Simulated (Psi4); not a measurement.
Geometry relaxation, with input and output: CuCl$_{2}$ (charge −1) (part 1 of 4)

System: CuCl$_{2}$, charge −1, SMILES [Cl][Cu-][Cl].
Method: B97-3c/def2-mTZVP, RKS (Psi4 1.11).

The geometry comes from this level: GFN2-xTB.

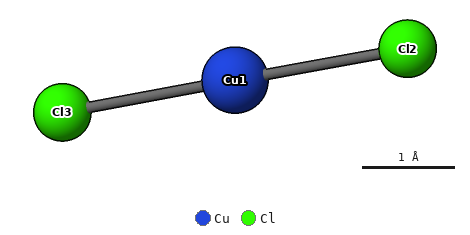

Fig. 1: The structure as given in the input (ball-and-stick view, seen at a tilt; atoms are numbered from 1 in the order of the input). Sticks mark near contacts. Bond lengths as drawn: Cl–Cu 2.08 Å.

### Input file (run.py)
```python
import psi4

psi4.set_memory(1600000000)
psi4.set_num_threads(1)
psi4.core.set_output_file('run.log', False)

geom = psi4.geometry("""
-1 1
Cu     0.002530     0.001450     0.000550
Cl    -0.016800    -0.020410     2.083530
Cl     0.014270     0.018960    -2.084090
""")

options = {'geom_maxiter': 60}
psi4.set_options(options)

e_tot, wfn = psi4.optimize("b97-3c", molecule=geom, return_wfn=True)
print(f'total energy {e_tot:.8f} hartree = {e_tot * 27.211386:.5f} eV')
print(geom.to_string(dtype='xyz', units='Angstrom'))
for k, v in sorted(psi4.core.scalar_variables().items()):
    print(f'{k:45s} {v:18.10f}')
```

Launched with:
```bash
python run.py
```

### Log
```
gradient() will perform analytic gradient computation.

   => Loading Basis Set <=

    Name: DEF2-MTZVP
    Role: ORBITAL
    Keyword: BASIS

   => B973C: Empirical Dispersion <=

        s6 =       1.000000
        s8 =       1.500000
        a1 =       0.370000
        a2 =       4.100000
        s9 =       1.000000

         ---------------------------------------------------------
                                   SCF
                              RKS Reference
                        1 Threads,   1525 MiB Core
         ---------------------------------------------------------

  ==> Geometry <==

    Molecular point group: cs
    Full point group: Cs

    Geometry (in Angstrom), charge = -1, multiplicity = 1:

       Center              X                  Y                   Z               Mass
    ------------   -----------------  -----------------  -----------------  -----------------
         CU          -0.002302399413     0.000436893626     0.000000000000    62.929597720000
         CL           0.025346237663     2.083437791794     0.000000000000    34.968852682000
         CL          -0.021202862695    -2.084224021196     0.000000000000    34.968852682000

  Running in cs symmetry.

  Rotational constants: A =  26490.41296  B =      0.05550  C =      0.05550 [cm^-1]
  Rotational constants: A = 794162601.41175  B =   1663.89787  C =   1663.89439 [MHz]
  Nuclear repulsion =  287.065732134650261

  Charge       = -1
  Multiplicity = 1
  Electrons    = 64
  Nalpha       = 32
  Nbeta        = 32

  ==> Algorithm <==

  SCF Algorithm Type is DF.
  DIIS enabled.
  MOM disabled.
  Fractional occupation disabled.
  Guess Type is SAD.
  Energy threshold   = 1.00e-08
  Density threshold  = 1.00e-08
  Integral threshold = 1.00e-12

  ==> Primary Basis <==

  Basis Set: DEF2-MTZVP
    Blend: DEF2-MTZVP
    Number of shells: 33
    Number of basis functions: 77
    Number of Cartesian functions: 82
    Spherical Harmonics?: true
    Max angular momentum: 2

  ==> DFT Potential <==

   => LibXC <=

    Version 7.1.2

   => Composite Functional: B973C <=

    Deriv               =              1
    GGA                 =           TRUE
    Meta                =          FALSE

    Exchange Hybrid     =          FALSE
    MP2 Hybrid          =          FALSE

   => Exchange-Correlation Functionals <=

   => LibXC Density Thresholds  <==

    XC_GGA_XC_B97_3C:  1.00E-14

   => Molecular Quadrature <=

    Radial Scheme          =       TREUTLER
    Pruning Scheme         =           NONE
    Nuclear Scheme         =       TREUTLER

    Blocking Scheme        =         OCTREE
    BS radius alpha        =              1
    Pruning alpha          =              1
    Radial Points          =             75
    Spherical Points       =            302
    Total Points           =          64825
    Total Blocks           =            589
    Max Points             =            255
    Max Functions          =             70
    Weights Tolerance      =       1.00E-15

   => Loading Basis Set <=

    Name: (DEF2-MTZVP AUX)
    Role: JKFIT
    Keyword: DF_BASIS_SCF

  ==> Integral Setup <==

  DFHelper Memory: AOs need 0.025 GiB; user supplied 1.023 GiB.
  SCF_SUBTYPE=INCORE selected. In-core MEM_DF algorithm will be used.
  Using in-core AOs.

  ==> MemDFJK: Density-Fitted J/K Matrices <==

    J tasked:                   Yes
    K tasked:                    No
    wK tasked:                   No
    Memory [MiB]:              1047
    Algorithm:                 Core
    Schwarz Cutoff:           1E-12
    Mask sparsity (%):       6.2742
    Fitting Condition:        1E-10

   => Auxiliary Basis Set <=

  Basis Set: (DEF2-MTZVP AUX)
    Blend: DEF2-UNIVERSAL-JKFIT
    Number of shells: 134
    Number of basis functions: 520
    Number of Cartesian functions: 687
    Spherical Harmonics?: true
    Max angular momentum: 6

  Cached 100.0% of DFT collocation blocks in 0.094 [GiB].

  Minimum eigenvalue in the overlap matrix is 1.9410092898E-02.
  Reciprocal condition number of the overlap matrix is 5.3565047153E-03.
    Using symmetric orthogonalization.

  ==> Pre-Iterations <==

  SCF Guess: Superposition of Atomic Densities via on-the-fly atomic UHF (no occupation information).

   -------------------------
    Irrep   Nso     Nmo
   -------------------------
     A'        55      55
     A"        22      22
   -------------------------
    Total      77      77
   -------------------------

  ==> Iterations <==

                           Total Energy        Delta E     RMS |[F,P]|

   @DF-RKS iter SAD: -2559.34724732010955   -2.55935e+03   0.00000e+00
    Occupation by irrep:
             Ap   App
    DOCC [    25,    7 ]
    NA   [    25,    7 ]
    NB   [    25,    7 ]

   @DF-RKS iter   1: -2557.56388073926155    1.78337e+00   7.86606e-02 ADIIS/DIIS
    Occupation by irrep:
             Ap   App
    DOCC [    24,    8 ]
    NA   [    24,    8 ]
    NB   [    24,    8 ]

   @DF-RKS iter   2: -2513.96701826556637    4.35969e+01   1.71615e-01 ADIIS
   @DF-RKS iter   3: -2557.40435936602216   -4.34373e+01   8.58481e-02 ADIIS/DIIS
   @DF-RKS iter   4: -2561.39934426975469   -3.99498e+00   1.27178e-02 ADIIS/DIIS
   @DF-RKS iter   5: -2561.46006519385537   -6.07209e-02   9.30947e-03 ADIIS/DIIS
   @DF-RKS iter   6: -2561.52634485975250   -6.62797e-02   2.12951e-03 ADIIS/DIIS
   @DF-RKS iter   7: -2561.52972578144909   -3.38092e-03   3.59744e-04 ADIIS/DIIS
   @DF-RKS iter   8: -2561.52980599779266   -8.02163e-05   6.03678e-05 DIIS
   @DF-RKS iter   9: -2561.52981176997173   -5.77218e-06   4.03635e-05 DIIS
   @DF-RKS iter  10: -2561.52981292116374   -1.15119e-06   9.62057e-07 DIIS
   @DF-RKS iter  11: -2561.52981292256800   -1.40426e-09   1.32607e-07 DIIS
   @DF-RKS iter  12: -2561.52981292260392   -3.59250e-11   2.77895e-08 DIIS
   @DF-RKS iter  13: -2561.52981292260074    3.18323e-12   3.04509e-09 DIIS
  Energy and wave function converged.

  ==> Post-Iterations <==

   Electrons on quadrature grid:
      Ntotal   =   64.0000061700 ; deviation = 6.170e-06

    Orbital Energies [Eh]
    ---------------------

    Doubly Occupied:

       1Ap  -321.154615     2Ap  -100.401563     3Ap  -100.401481
       4Ap   -38.129625     5Ap   -33.454371     1App  -33.449874
       6Ap   -33.449874     7Ap    -8.988337     8Ap    -8.988243
       9Ap    -6.818733    10Ap    -6.818640     2App   -6.814748
      11Ap    -6.814748     3App   -6.814655    12Ap    -6.814655
      13Ap    -3.915988    14Ap    -2.463173     4App   -2.450319
      15Ap    -2.450319    16Ap    -0.514408    17Ap    -0.507064
      18Ap    -0.150998    19Ap    -0.099229     5App   -0.093505
      20Ap    -0.093504    21Ap    -0.076673     6App   -0.076673
       7App   -0.019200    22Ap    -0.019198    23Ap    -0.016374
       8App   -0.003291    24Ap    -0.003291

    Virtual:

      25Ap     0.149152    26Ap     0.265509     9App    0.265518
      27Ap     0.269627    28Ap     0.410507    29Ap     0.487425
      30Ap     0.516862    10App    0.516862    31Ap     0.531911
      11App    0.531911    32Ap     0.584659    12App    0.693421
      33Ap     0.693426    34Ap     0.736100    35Ap     0.788342
      13App    0.788347    36Ap     0.790663    37Ap     0.852756
      14App    0.852762    38Ap     0.906600    15App    0.906604
      39Ap     0.925470    16App    0.925475    40Ap     1.036132
      41Ap     1.228997    17App    1.229019    42Ap     1.276834
      43Ap     1.625746    44Ap     2.193805    18App    2.193805
      45Ap     2.235585    46Ap     2.393624    19App    2.393624
      20App    2.396219    47Ap     2.396223    48Ap     2.624820
      49Ap     2.666734    50Ap     3.200803    21App    3.607735
      51Ap     3.607743    22App    3.710056    52Ap     3.710060
      53Ap     4.119105    54Ap    24.130392    55Ap    24.172595

    Final Occupation by Irrep:
             Ap   App
    DOCC [    24,    8 ]
    NA   [    24,    8 ]
    NB   [    24,    8 ]

  @DF-RKS Final Energy: -2561.52981292260074

   => Energetics <=

    Nuclear Repulsion Energy =            287.0657321346502613
    One-Electron Energy =               -4147.3644260918163127
    Two-Electron Energy =                1423.2713313012684466
    DFT Exchange-Correlation Energy =    -124.4901317036399888
    Empirical Dispersion Energy =          -0.0123185630632991
    VV10 Nonlocal Energy =                  0.0000000000000000
    Total Energy =                      -2561.5298129226007404

Computation Completed

Properties will be evaluated at   0.000000,   0.000000,   0.000000 [a0]

Properties computed using the SCF density matrix

 Multipole Moments:

 ------------------------------------------------------------------------------------
     Multipole            Electronic (a.u.)      Nuclear  (a.u.)        Total (a.u.)
 ------------------------------------------------------------------------------------

 L = 1.  Multiply by 2.5417464519 to convert [e a0] to [Debye]
 Dipole X            :         -0.0111817            0.0069311           -0.0042506
 Dipole Y            :          0.0033995           -0.0013152            0.0020843
 Dipole Z            :          0.0000000            0.0000000            0.0000000
 Magnitude           :                                                    0.0047341

 ------------------------------------------------------------------------------------

	total time  =          4 seconds =       0.07 minutes

         ------------------------------------------------------------
                                   SCF GRAD
         ------------------------------------------------------------

  ==> Geometry <==

    Molecular point group: cs
    Full point group: Cs

    Geometry (in Angstrom), charge = -1, multiplicity = 1:

       Center              X                  Y                   Z               Mass
    ------------   -----------------  -----------------  -----------------  -----------------
         CU          -0.002302399413     0.000436893626     0.000000000000    62.929597720000
         CL           0.025346237663     2.083437791794     0.000000000000    34.968852682000
         CL          -0.021202862695    -2.084224021196     0.000000000000    34.968852682000

  Nuclear repulsion =  287.065732134650261

  ==> Basis Set <==

  Basis Set: DEF2-MTZVP
    Blend: DEF2-MTZVP
    Number of shells: 33
    Number of basis functions: 77
    Number of Cartesian functions: 82
    Spherical Harmonics?: true
    Max angular momentum: 2

  ==> DFJKGrad: Density-Fitted SCF Gradients <==

    Gradient:                    1
    J tasked:                  Yes
    K tasked:                   No
    wK tasked:                  No
    Integrals threads:           1
    Memory [MiB]:             1144
    Schwarz Cutoff:          1E-12
    Fitting Condition:       1E-10

   => Auxiliary Basis Set <=

  Basis Set: (DEF2-MTZVP AUX)
    Blend: DEF2-UNIVERSAL-JKFIT
    Number of shells: 134
    Number of basis functions: 520
    Number of Cartesian functions: 687
    Spherical Harmonics?: true
    Max angular momentum: 6

   => Molecular Quadrature <=

    Radial Scheme          =       TREUTLER
    Pruning Scheme         =           NONE
    Nuclear Scheme         =       TREUTLER

    Blocking Scheme        =         OCTREE
    BS radius alpha        =              1
    Pruning alpha          =              1
    Radial Points          =             75
    Spherical Points       =            302
    Total Points           =          64825
    Total Blocks           =            589
    Max Points             =            255
    Max Functions          =             70
    Weights Tolerance      =       1.00E-15

  -Total Gradient:
     Atom            X                  Y                   Z
    ------   -----------------  -----------------  -----------------
       1       -0.000081006888     0.000374379774     0.000000000000
       2       -0.000129490129    -0.015006175512     0.000000000000
       3        0.000202327962     0.014624440352     0.000000000000

	total time  =          1 seconds =       0.02 minutes

    			-----------------------------------------

    			 OPTKING 3.0: for geometry optimizations

    			        with contributions from

    			-----------------------------------------

	                            ===> Fragment 1 <==

	 Z (Atomic Numbers)          Masses                          Geom
	      29.000000            62.929598         -0.00435090  0.00082561  0.00000000
	      17.000000            34.968853          0.04789745  3.93712683  0.00000000
	      17.000000            34.968853         -0.04006760 -3.93861258  0.00000000

	 - Coordinate -           - BOHR/RAD -       - ANG/DEG -
	 R(1,2)           =         3.936648           2.083184
	 R(1,3)           =         3.939600           2.084747
	 L(2,1,3)         =         3.137386         179.758986
	 l(2,1,3)         =         3.141593         180.000000

	        --- Internal Coordinate Step in ANG or DEG, aJ/ANG or AJ/DEG ---
	-------------------------------------------------------------------------------
	           Coordinate      Previous         Force          Change          New
	           ----------      --------        ------          ------        ------
	               R(1,2)       2.08318        0.12361        0.02969       2.11288
	               R(1,3)       2.08475        0.12052        0.02909       2.11383
	             L(2,1,3)     179.75899        0.00002        0.06492     179.82391
	             l(2,1,3)     180.00000        0.00000        0.00000     180.00000
	-------------------------------------------------------------------------------

	                                 ==> Convergence Check <==

	Measures of convergence in internal coordinates in au.

	Criteria marked as inactive (o), active & met (*), and active & unmet ( ).

	----------------------------------------------------------------------------------------------~
	   Step    Total Energy     Delta E     Max Force     RMS Force      Max Disp      RMS Disp   ~
	----------------------------------------------------------------------------------------------~
	  Convergence Criteria     1.00e-06 *    3.00e-04 *             o    1.20e-03 *             o~
	----------------------------------------------------------------------------------------------~
	     1   -2561.52981292   -2.56e+03      1.50e-02      1.05e-02 o    5.61e-02      3.93e-02 o  ~
	----------------------------------------------------------------------------------------------

Next Geometry in Ang
	Fragment 1 (Ang)

	   Cu  -0.0015476952   0.0002259799   0.0000000000
	   Cl   0.0252972190   2.1129333568   0.0000000000
	   Cl  -0.0219085482  -2.1135086725   0.0000000000

    Structure for next step:
    Molecular point group: cs
    Full point group: Cs

    Geometry (in Angstrom), charge = -1, multiplicity = 1:

    CU          -0.001706516014     0.000270364852     0.000000000000
    CL           0.025138398185     2.112977741698     0.000000000000
    CL          -0.022067369026    -2.113464287583     0.000000000000

gradient() will perform analytic gradient computation.

  ==> Geometry <==

    Molecular point group: cs
    Full point group: Cs

    Geometry (in Angstrom), charge = -1, multiplicity = 1:

       Center              X                  Y                   Z               Mass
    ------------   -----------------  -----------------  -----------------  -----------------
         CU          -0.001706516014     0.000270364852     0.000000000000    62.929597720000
         CL           0.025138398185     2.112977741698     0.000000000000    34.968852682000
         CL          -0.022067369026    -2.113464287583     0.000000000000    34.968852682000

  Running in cs symmetry.

  Rotational constants: A =  48253.92071  B =      0.05397  C =      0.05397 [cm^-1]
  Rotational constants: A = 1446616149.74576  B =   1617.93769  C =   1617.93588 [MHz]
  Nuclear repulsion =  283.073531704230277

  Charge       = -1
  Multiplicity = 1
  Electrons    = 64
  Nalpha       = 32
  Nbeta        = 32

  ==> Algorithm <==

  SCF Algorithm Type is DF.
  DIIS enabled.
  MOM disabled.
  Fractional occupation disabled.
  Guess Type is READ.
  Energy threshold   = 1.00e-08
  Density threshold  = 1.00e-08
  Integral threshold = 1.00e-12

   => Molecular Quadrature <=

    Radial Scheme          =       TREUTLER
    Pruning Scheme         =           NONE
    Nuclear Scheme         =       TREUTLER

    Blocking Scheme        =         OCTREE
    BS radius alpha        =              1
    Pruning alpha          =              1
    Radial Points          =             75
    Spherical Points       =            302
    Total Points           =          64828
    Total Blocks           =            590
    Max Points             =            256
    Max Functions          =             70
    Weights Tolerance      =       1.00E-15

   => Loading Basis Set <=

    Name: DEF2-MTZVP
    Role: ORBITAL
    Keyword: BASIS

  Reading orbitals from file scr/run.default.3161.180.npy, no projection.

  ==> Integral Setup <==

  DFHelper Memory: AOs need 0.025 GiB; user supplied 1.024 GiB.
  SCF_SUBTYPE=INCORE selected. In-core MEM_DF algorithm will be used.
  Using in-core AOs.

  ==> MemDFJK: Density-Fitted J/K Matrices <==

    J tasked:                   Yes
    K tasked:                    No
    wK tasked:                   No
    Memory [MiB]:              1048
    Algorithm:                 Core
    Schwarz Cutoff:           1E-12
    Mask sparsity (%):       6.6116
    Fitting Condition:        1E-10

   => Auxiliary Basis Set <=

  Basis Set: (DEF2-MTZVP AUX)
    Blend: DEF2-UNIVERSAL-JKFIT
    Number of shells: 134
    Number of basis functions: 520
    Number of Cartesian functions: 687
    Spherical Harmonics?: true
    Max angular momentum: 6

  Cached 100.0% of DFT collocation blocks in 0.094 [GiB].
```

The Psi4 run behind this (3 atoms in its input) took 20 s (wall time) on one thread of AMD EPYC 7R43 (Zen 3). The host was shared, so the time is rough.
